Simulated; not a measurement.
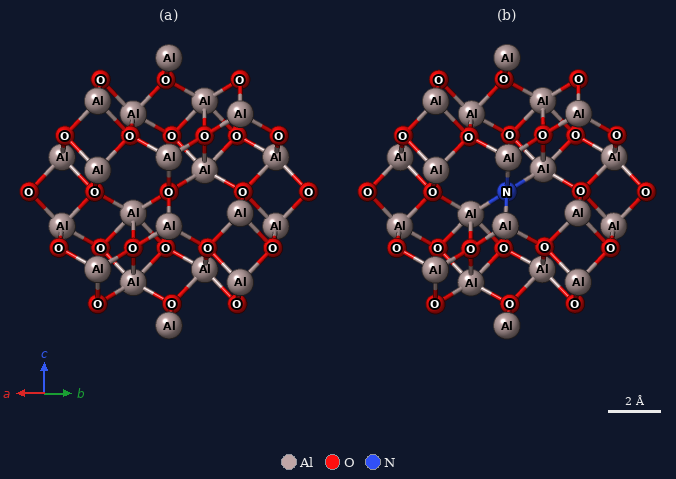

Left: perfect Al$_{2}$O$_{3}$. Right: the same region with one point defect, after relaxing the atoms in a supercell of 120 sites. A ball-and-stick model of the atoms within 5.4 Å of one point, in a slice 3.4 Å thick across the line of sight, seen along [110].

Method: DFT, PBEsol, PAW, plane waves. (plane-wave cutoff 420 eV; k-point mesh 1 × 1 × 1; mesh shifted by (0.25, 0.25, 0.25); collinear spin) Fermi-Dirac smearing of 0.01 eV. The axes drawn are those of the host's conventional cell.

### Which defect is it?

An oxygen atom is replaced by nitrogen.

The charge state of the cell is 0.

### How does the lattice respond?

In the host the O atom has 4 Al at 1.86 to 1.98 Å; the N atom ends with 4 Al at 1.89 to 2.01 Å. Of the host's atoms, an aluminium atom moves furthest from its site, by 0.06 Å. The cell's net moment is 1.00 μB.

Timing: the PBEsol relaxation behind this (120 atoms in its input) needed 6 s on one NVIDIA GB200 GPU, with 8 threads of Arm Neoverse V2. The machine was shared, and the program was a development build.
